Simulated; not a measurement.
A series of calculations on GaH4SO

**1. Relaxation**

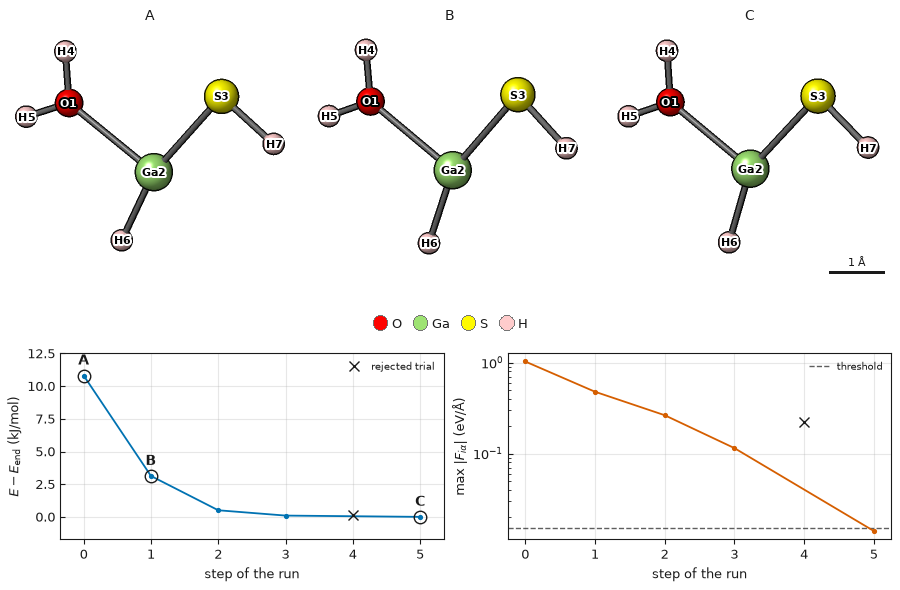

Frames of a relaxation of GaH4SO (charge +1), marked on the history of the run. A ball-and-stick model, seen at a tilt.

The run was meant to prepare an end point of a later path (torsion) calculation, from a guessed geometry; whether the relaxed structure still is that end point isn't judged here.

Level of theory: RKS PBE0-D4/def2-SVP.

Input
```yaml
crystal:
  periodic: [false, false, false]
  atoms:
    - { symbol: O, position_ang: [-1.284, 0.06934, -0.60414] }
    - { symbol: Ga, position_ang: [0.31291, -0.0143, 0.77488] }
    - { symbol: S, position_ang: [2.03598, -0.10418, -0.58855] }
    - { symbol: H, position_ang: [-1.20643, 0.03857, -1.57264] }
    - { symbol: H, position_ang: [-2.2287, 0.1554, -0.39353] }
    - { symbol: H, position_ang: [-0.60376, 0.04652, 2.02421] }
    - { symbol: H, position_ang: [2.97399, -0.19135, 0.35977] }
total_charge: 1
basis:
  gaussian: { orbitals: def2-SVP }
hamiltonian:
  xc: pbe0
  dispersion: d4
relax:
  f_tol: 0.015
  max_steps: 40
```

Run as
```bash
dft run input.yaml --threads 1 --pin off --max-ram 2048MiB --backend cpu --events-out ev --progress --plain --runs-dir out
```

**Describe the path.**

The energy falls by 10.8 kJ/mol in 4 accepted moves (5 points after the start). The largest force component goes from 1 to 0.014 eV/Å. The line search rejected the trial step at point 4 of the run, counted from 0. The atom that moves furthest after the best rigid fit is H6 (0.16 Å). By element the largest moves are H 0.16 Å, Ga 0.09 Å, S 0.08 Å, O 0.04 Å. Among the contacts that change: O1–Ga2 2.112 → 2.004 Å, Ga2–S3 2.199 → 2.145 Å, S3–H7 1.337 → 1.355 Å, Ga2–H6 1.551 → 1.533 Å. Among the angles between lasting bonds that change: S3–Ga2–H6 164.6° → 154.7°, O1–Ga2–H6 94.4° → 104.1°, Ga2–S3–H7 96.5° → 93.9°. From step 0 to 1: H7 moves most (0.19 Å), energy −7.68 kJ/mol. From step 1 to 5: Ga2 moves most (0.06 Å), energy −3.13 kJ/mol.

| step | E − E(0), kJ/mol | largest force component, eV/Å | note |
| --- | --- | --- | --- |
| 0 | 0.00 | 1.0293 |  |
| 1 | -7.68 | 0.4787 |  |
| 2 | -10.30 | 0.2641 |  |
| 3 | -10.71 | 0.1148 |  |
| 4 | -10.64 | 0.2206 | rejected |
| 5 | -10.81 | 0.0141 |  |

**2. Relaxation**

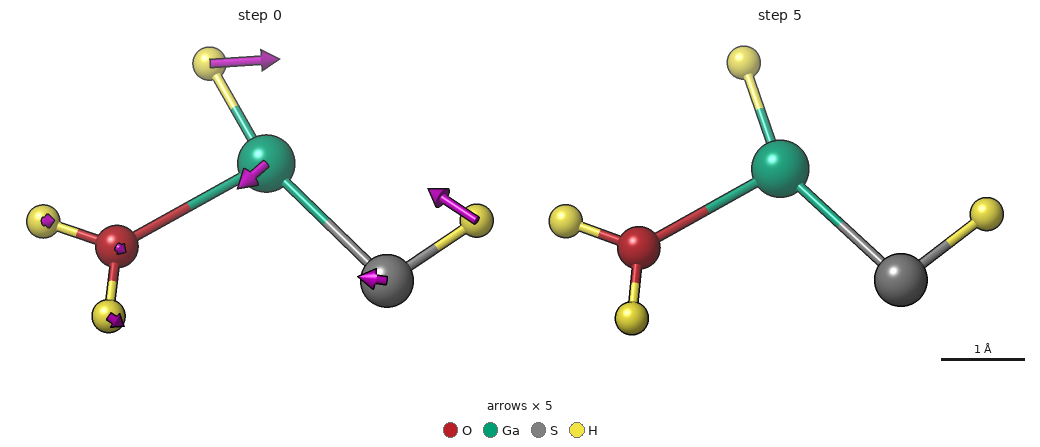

The structure of GaH4SO (charge +1) before (left) and after (right) a relaxation, at one scale. The purple arrows give the displacements, magnified 5 times.

Style: ball-and-stick. Shown at a tilt.

The run was meant to prepare an end point of a later path (torsion) calculation, from a guessed geometry; whether the relaxed structure still is that end point isn't judged here.

Level of theory: RKS PBE0-D4/def2-SVP.

The input:
```yaml
crystal:
  periodic: [false, false, false]
  atoms:
    - { symbol: O, position_ang: [-1.284, 0.06934, -0.60414] }
    - { symbol: Ga, position_ang: [0.31291, -0.0143, 0.77488] }
    - { symbol: S, position_ang: [-0.7806, 0.04261, 2.68197] }
    - { symbol: H, position_ang: [-1.20643, 0.03857, -1.57264] }
    - { symbol: H, position_ang: [-2.2287, 0.1554, -0.39353] }
    - { symbol: H, position_ang: [1.41146, -0.08465, -0.31738] }
    - { symbol: H, position_ang: [0.29629, 0.02424, 3.47363] }
total_charge: 1
basis:
  gaussian: { orbitals: def2-SVP }
hamiltonian:
  xc: pbe0
  dispersion: d4
relax:
  f_tol: 0.015
  max_steps: 40
output:
  orbitals: {}
```

Launched with:
```bash
dft run input.yaml --threads 1 --pin off --max-ram 2048MiB --backend cpu --events-out ev --progress --plain --runs-dir out
```

> Describe what moved and what it gained.

The atom that moves furthest after the best rigid fit is H6 (0.17 Å). Largest moves by element: H 0.17 Å, Ga 0.10 Å, S 0.08 Å, O 0.03 Å. Among the contacts that change: O1–Ga2 2.112 → 2.003 Å, Ga2–S3 2.199 → 2.145 Å, S3–H7 1.337 → 1.355 Å, Ga2–H6 1.551 → 1.534 Å. Bond angles that change, for instance: S3–Ga2–H6 164.6° → 153.8°, O1–Ga2–H6 94.4° → 104.2°, Ga2–S3–H7 96.5° → 93.3°. Over 5 geometry steps the energy falls by 0.112 eV. The largest force component goes from 1 to 0.0092 eV/Å.

**3. Path**

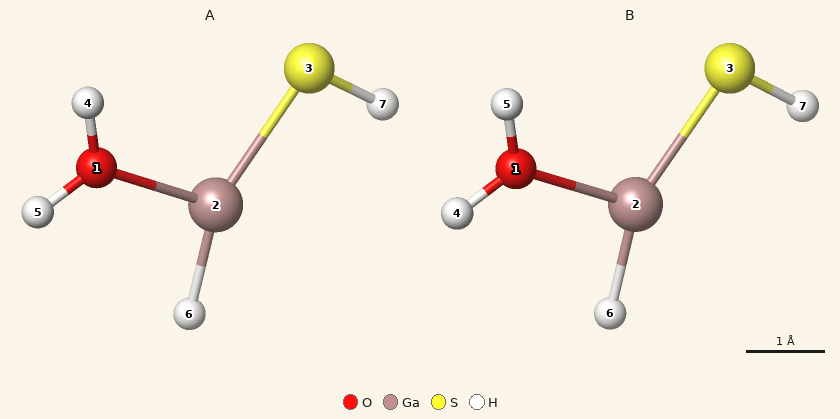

The two relaxed end points of a path for GaH$_{4}$SO (charge +1). The picture is a ball-and-stick view, seen at a tilt.

Level of theory: RKS PBE0-D4/def2-SVP.

The input:
```yaml
crystal:
  periodic: [false, false, false]
  atoms:
    - { symbol: O, position_ang: [-1.249222, 0.072023, -0.620259] }
    - { symbol: Ga, position_ang: [0.251264, -0.008012, 0.705722] }
    - { symbol: S, position_ang: [1.952533, -0.111528, -0.596143] }
    - { symbol: H, position_ang: [-1.158078, 0.049878, -1.586819] }
    - { symbol: H, position_ang: [-2.190701, 0.136364, -0.393468] }
    - { symbol: H, position_ang: [-0.449982, 0.040366, 2.068564] }
    - { symbol: H, position_ang: [2.844175, -0.179092, 0.422403] }
total_charge: 1
basis:
  gaussian: { orbitals: def2-SVP }
hamiltonian:
  xc: pbe0
  dispersion: d4
neb:
  order_check: false
  images: 5
  f_tol: 0.05
  max_iterations: 45
  initial_path: idpp
  final_atoms:
    - { symbol: O, position_ang: [-1.25527976, 0.07237406, -0.62093516] }
    - { symbol: Ga, position_ang: [0.25418975, -0.01057937, 0.69327906] }
    - { symbol: S, position_ang: [1.9643842, -0.11530245, -0.59641286] }
    - { symbol: H, position_ang: [-2.19545261, 0.13329029, -0.38746622] }
    - { symbol: H, position_ang: [-1.17115614, 0.05686084, -1.58808627] }
    - { symbol: H, position_ang: [-0.43568065, 0.03673059, 2.06212782] }
    - { symbol: H, position_ang: [2.8389842, -0.17337496, 0.43749363] }
```

Command:
```bash
dft run input.yaml --threads 1 --pin off --max-ram 2048MiB --backend cpu --events-out ev --progress --plain --runs-dir out
```

What barrier does the band find between them, and by what path?

Answer. The barrier is about 0.135 eV in both directions, with image 3 at the top; the ends have nearly the same energy. The motion is a rotation about the O1–Ga2 bond by about 180°. No bond forms or breaks between the ends. The band is converged. At the top, the vibrational analysis gives one imaginary mode (251i cm⁻¹), as a transition state must have.

Energies of the converged images:

| image | path (Å) | E (eV) |
| --- | --- | --- |
| 0 | 0.00 | 0.000 |
| 1 | 0.54 | 0.034 |
| 2 | 1.08 | 0.102 |
| 3 | 1.62 | 0.135 |
| 4 | 2.16 | 0.101 |
| 5 | 2.70 | 0.033 |
| 6 | 3.24 | 0.000 |

The geometry at the top of the path:

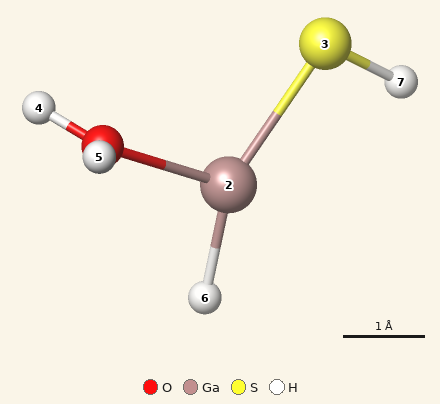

Cost: 3.4 min on 1 thread of Intel(R) Xeon(R) Processor @ 2.50GHz (Skylake/Cascade Lake), with other jobs on the host, peak memory 0.19 GiB.
